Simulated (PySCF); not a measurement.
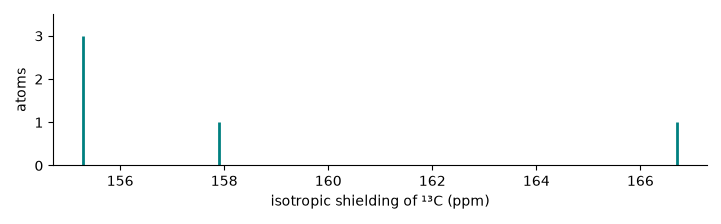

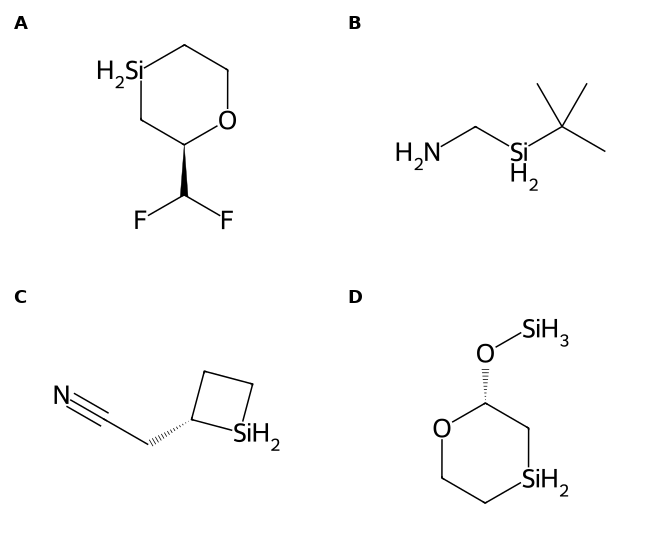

The sticks are computed shieldings of one of the molecules, for one fixed geometry (PBE0-D3(BJ)/def2-SVP) with near-equal lines merged to their mean. Low shielding means a high chemical shift. Method: GIAO PBE0/pcSseg-1 NMR shielding, non-relativistic, IEF-PCM chloroform (PySCF 2.14.0).

**Match the spectrum to a structure.**

B, `CC(C)(C)[SiH2]CN`. Its 5 C atoms give lines at 155.3 (3 atoms), 157.9, 166.7 ppm.

Timing: 4 timed runs behind this (PBE0/pcSseg-1 NMR shielding; inputs of 16 to 22 atoms) took 45 to 77 s of wall time each, on one thread of Arm Neoverse N1. The hosts were shared, so the times are rough.
